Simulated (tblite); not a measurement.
# [Si2NH8]+ (SMILES [NH3+][SiH2][SiH3]) at GFN2-xTB

We compute a geometry optimisation of [Si2NH8]+. 

The results are computed with tblite 0.8.0.

10 further runs of the same task are left out: 10 set aside as unsound or not needed.

### 1 The system as given

[Si2NH8]+ has 11 atoms, charge +1, and is taken as a singlet. SMILES: `[NH3+][SiH2][SiH3]`. Geometry: relaxed at GFN2-xTB. The run starts from this shape.

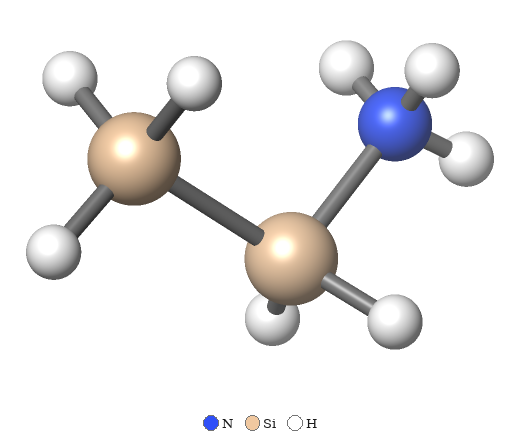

The structure, seen from a chosen angle (nitrogen blue, silicon light orange, hydrogen white).

### 2 A structure relaxation at GFN2-xTB

input.xyz

```xyz
11

N     -0.973470     1.256340    -0.374100
Si    -0.461110    -0.662630    -0.521450
Si     1.453450    -0.897820     0.826640
H     -1.804770     1.454500    -0.932340
H     -0.235650     1.876130    -0.706390
H     -1.187900     1.523260     0.585930
H     -0.428650    -0.650540    -1.985210
H     -1.784700    -1.156160    -0.141870
H      1.074790    -0.478200     2.180120
H      2.463290     0.023060     0.294370
H      1.884720    -2.287950     0.774290
```

script.py

```python
import json
import numpy as np
from tblite.interface import Calculator
from tblite.interface import symbols_to_numbers
from scipy.optimize import minimize

symbols = list(map(str, np.loadtxt("input.xyz", skiprows=2, usecols=0, dtype=str, ndmin=1)))
numbers = np.array(symbols_to_numbers(symbols))
positions = np.loadtxt("input.xyz", skiprows=2, usecols=(1, 2, 3), ndmin=2) / 0.52917721

calculator = Calculator("GFN2-xTB", numbers, positions, charge=1, uhf=0)
calculator.set("verbosity", 0)
calculator.set("accuracy", 0.01)
last, frames, energies, grads = [None], [], [], []

def fun(x):
    calculator.update(x.reshape(-1, 3))
    last[0] = calculator.singlepoint(last[0])
    return float(last[0].get('energy')), last[0].get('gradient').ravel()

def show(x):
    e, g = fun(x)
    frames.append(x.reshape(-1, 3).tolist())
    energies.append(e)
    grads.append(g.reshape(-1, 3).tolist())
    print(f"{len(energies) - 1:4d} {e:16.9f} {np.abs(g).max():12.3e} {np.linalg.norm(g):12.3e}")

print("step      energy/Eh       max grad     grad norm")
show(positions.ravel())
opt = minimize(fun, positions.ravel(), jac=True, method="BFGS", callback=show, options={"gtol": 3e-05, "maxiter": 500})
print("converged:", opt.success, "-", opt.message)
fun(opt.x)
result = last[0]
final = opt.x.reshape(-1, 3)
print("final geometry (angstrom)")
for s, p in zip(symbols, final * 0.529177210903):
    print(f"{s:<2} {p[0]:12.6f} {p[1]:12.6f} {p[2]:12.6f}")
print(f"E(total): {result.get('energy') * 27.211386:.8f} eV")
eps = np.atleast_2d(result.get("orbital-energies")) * 27.211386
occ = np.atleast_2d(result.get("orbital-occupations"))
filled = occ.sum(axis=0) if eps.shape[0] == 1 else occ[0]
homo = np.nonzero(filled > 0.5)[0].max()
print("  MO   occupation   energy/eV")
for i in range(max(0, homo - 4), min(eps.shape[1], homo + 5)):
    print(f"{i + 1:4d} {filled[i]:10.4f} {eps[0, i]:12.4f}")
mu = result.get("dipole") * 2.541746
print(f"dipole: {np.linalg.norm(mu):.4f} D, components " + " ".join(f"{c:.4f}" for c in mu))
q = result.get("charges")
print("Charges:", " ".join(f"{s}{i + 1}={c:+.4f}" for i, (s, c) in enumerate(zip(symbols, q))))
out = {k: np.asarray(result.get(k)).tolist() for k in ("energy", "gradient", "charges", "dipole", "orbital-energies", "orbital-occupations")}
out.update(symbols=symbols, positions=(positions * 0.529177210903).tolist(), final=final.tolist(), frames=frames, step_energies=energies, grads=grads, success=bool(opt.success))
json.dump(out, open("results.json", "w"))
```

Started as:

```console
$ python script.py
```

Standard output:

```text
step      energy/Eh       max grad     grad norm
   0    -10.040637607    3.004e-04    6.102e-04
   1    -10.040637904    1.768e-04    3.736e-04
   2    -10.040638109    6.024e-05    1.831e-04
   3    -10.040638147    7.007e-05    1.809e-04
   4    -10.040638213    7.547e-05    1.670e-04
   5    -10.040638316    6.205e-05    1.411e-04
   6    -10.040638379    6.740e-05    1.320e-04
   7    -10.040638398    5.615e-05    1.181e-04
   8    -10.040638428    4.005e-05    9.865e-05
   9    -10.040638455    3.842e-05    9.835e-05
  10    -10.040638468    3.924e-05    8.894e-05
  11    -10.040638482    3.538e-05    7.069e-05
  12    -10.040638490    2.426e-05    6.479e-05
converged: True - Optimization terminated successfully.
final geometry (angstrom)
N     -0.973948     1.256003    -0.374555
Si    -0.460767    -0.662977    -0.521364
Si     1.454235    -0.897688     0.826605
H     -1.805307     1.455668    -0.932424
H     -0.235515     1.875437    -0.706357
H     -1.187529     1.522112     0.585981
H     -0.428742    -0.650483    -1.984418
H     -1.785864    -1.155274    -0.142358
H      1.074469    -0.478130     2.179898
H      2.463900     0.023589     0.294426
H      1.885069    -2.288265     0.774556
E(total): -273.21968963 eV
  MO   occupation   energy/eV
   6     2.0000     -18.0769
   7     2.0000     -16.3117
   8     2.0000     -15.7998
   9     2.0000     -15.7851
  10     2.0000     -14.9090
  11     0.0000     -10.9981
  12     0.0000     -10.4678
  13     0.0000      -9.8422
  14     0.0000      -9.2222
dipole: 2.2815 D, components -1.3063 1.8106 -0.4695
Charges: N1=-0.3291 Si2=+0.4360 Si3=+0.3995 H4=+0.2426 H5=+0.2288 H6=+0.2288 H7=-0.0206 H8=-0.0206 H9=-0.0556 H10=-0.0555 H11=-0.0541
```

Run time: 1.6 s. Hardware: 1 thread of Intel Xeon at 2.50GHz (Skylake/Cascade Lake), shared host; peak memory 0.081 GiB.

Step by step:

```tsv
step	energy from the first frame kept (eV)	largest force (eV/Å)
0	0.0000	0.0202
1	0.0000	0.0114
2	0.0000	0.0042
3	0.0000	0.0050
4	0.0000	0.0051
5	0.0000	0.0044
6	0.0000	0.0037
7	0.0000	0.0032
8	0.0000	0.0023
9	0.0000	0.0023
10	0.0000	0.0025
11	0.0000	0.0022
12	0.0000	0.0015
```

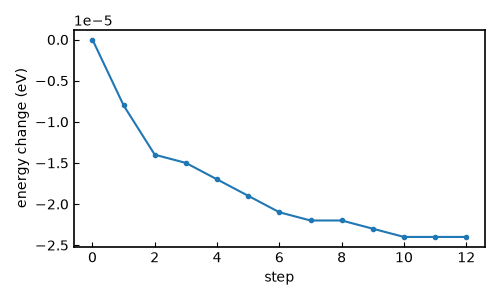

Energy along the run.

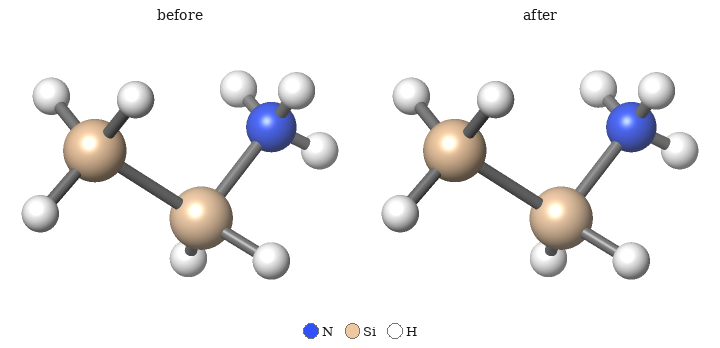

Before and after, at one scale.

After the run. Bond lengths: N1–Si2 1.992 Å, Si2–Si3 2.354 Å, N1–H4 1.021 Å, N1–H5 1.019 Å, N1–H6 1.019 Å, Si2–H7 1.463 Å, Si2–H8 1.464 Å, Si3–H9 1.467 Å, Si3–H10 1.467 Å, Si3–H11 1.457 Å. Some angles: N1–Si2–Si3 105.3°, N1–Si2–H7 94.1°, N1–Si2–H8 94.1°, Si3–Si2–H7 123.8°, Si3–Si2–H8 123.7°, Si2–N1–H4 111.0°, Si2–N1–H5 112.0°, Si2–N1–H6 112.0°, Si2–Si3–H9 106.8°, Si2–Si3–H10 106.8°.

### 3 Outcome

Level: GFN2-xTB.

| quantity | value |
| --- | --- |
| total energy at the end | -10.04064 Eh |
| HOMO energy | -14.91 eV |
| LUMO energy | -11.00 eV |
| HOMO–LUMO gap | 3.91 eV |

**Reading.** At the final geometry: Bond lengths: N1–Si2 1.992 Å, Si2–Si3 2.354 Å, N1–H4 1.021 Å, N1–H5 1.019 Å, N1–H6 1.019 Å, Si2–H7 1.463 Å, Si2–H8 1.464 Å, Si3–H9 1.467 Å, Si3–H10 1.467 Å, Si3–H11 1.457 Å. Some angles: N1–Si2–Si3 105.3°, N1–Si2–H7 94.1°, N1–Si2–H8 94.1°, Si3–Si2–H7 123.8°, Si3–Si2–H8 123.7°, Si2–N1–H4 111.0°, Si2–N1–H5 112.0°, Si2–N1–H6 112.0°, Si2–Si3–H9 106.8°, Si2–Si3–H10 106.8°. The optimisation took 12 steps and changed the energy by -0.000 eV.
